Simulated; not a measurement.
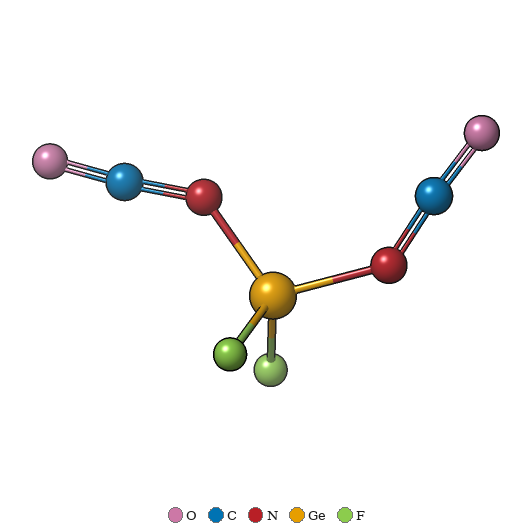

Starting geometry of the run.

The calculation was set up as follows.

```yaml
crystal:
  periodic: [false, false, false]
  atoms:
    - {symbol: O, position_ang: [-0.772644, 1.019433, -3.297263]}
    - {symbol: C, position_ang: [-0.524256, 0.613188, -2.243667]}
    - {symbol: N, position_ang: [-0.271843, 0.102248, -1.177838]}
    - {symbol: Ge, position_ang: [0.105379, 0.654073, 0.480293]}
    - {symbol: F, position_ang: [-1.170147, 1.601519, 1.095393]}
    - {symbol: F, position_ang: [1.479032, 1.662139, 0.472902]}
    - {symbol: N, position_ang: [0.395923, -0.710702, 1.585206]}
    - {symbol: C, position_ang: [0.407939, -1.916059, 1.522142]}
    - {symbol: O, position_ang: [0.439216, -3.072139, 1.545632]}
basis:
  gaussian: {orbitals: def2-SVP}
hamiltonian: {xc: {name: revPBE}}
md: {timestep: 2 fs, n_steps: 50, ensemble: nve, temperature: 500, initial_velocities: maxwell_boltzmann, seed: 535}
```

It was started with:

```sh
dft run in.yaml --threads 4 --pin off --events-out ev --progress --plain --max-ram 11315MiB
```

Output (its end):

```
mean field -71075.98242684 eV, -2611.9941771550 hartree, gradient 2.3e-5 eV, S^2 0.000000; 0 other end points of the search recorded, 0 dependent functions left out
the calculation of the forces begins
reference -71075.98246376 eV, -2611.9941785120 hartree; 46, 46 occupied and 98, 98 virtual orbitals, 1593 factors
1593 factors; their error is unknown
mean field -71075.98242684 eV, -2611.9941771550 hartree, gradient 2.2e-5 eV, S^2 0.000000; 1 other end points of the search recorded, 0 dependent functions left out
the calculation of the forces begins
reference -71075.98246376 eV, -2611.9941785120 hartree; 46, 46 occupied and 98, 98 virtual orbitals, 1593 factors
md step    50: t =   100.00 fs  T =   236.0 K  F+E_penalty+E_count = -71075.98242684 eV  E_kin = 0.213571 eV  conserved = -71075.76885551 eV  (32 SCF iters)
Total energy: -71075.98246376 eV, -2611.9941785120 hartree
Atom 0 at    -0.682855     1.224102    -3.336031 Å, force    -0.162772    -0.130298    -1.243752 eV/Å
Atom 1 at    -0.478256     0.634955    -2.345746 Å, force     0.349695     0.242114     2.796210 eV/Å
Atom 2 at    -0.268924     0.136215    -1.229387 Å, force    -0.421957    -0.180564    -0.694434 eV/Å
Atom 3 at     0.088361     0.647645     0.516236 Å, force    -1.618570    -1.201904    -0.796673 eV/Å
Atom 4 at    -1.291500     1.578350     1.157194 Å, force     1.001149    -0.681303    -0.180980 eV/Å
Atom 5 at     1.419995     1.650523     0.243433 Å, force     1.254914     1.202257     0.356401 eV/Å
Atom 6 at     0.636478    -0.788946     1.509619 Å, force    -0.418481     1.386141    -0.013247 eV/Å
Atom 7 at     0.430915    -1.987405     1.634785 Å, force     0.384773     2.595276    -0.803148 eV/Å
Atom 8 at     0.375952    -3.130336     1.723708 Å, force    -0.368753    -3.231719     0.579623 eV/Å
Dipole moment:    -0.025887    -0.157442     0.177254 e Å
```

Self-consistency was reached.

Run time: the run behind this (9 atoms in its input) took 79 s of wall time on 4 threads of Arm Neoverse V2. The host was shared with other jobs. The program was a development build.
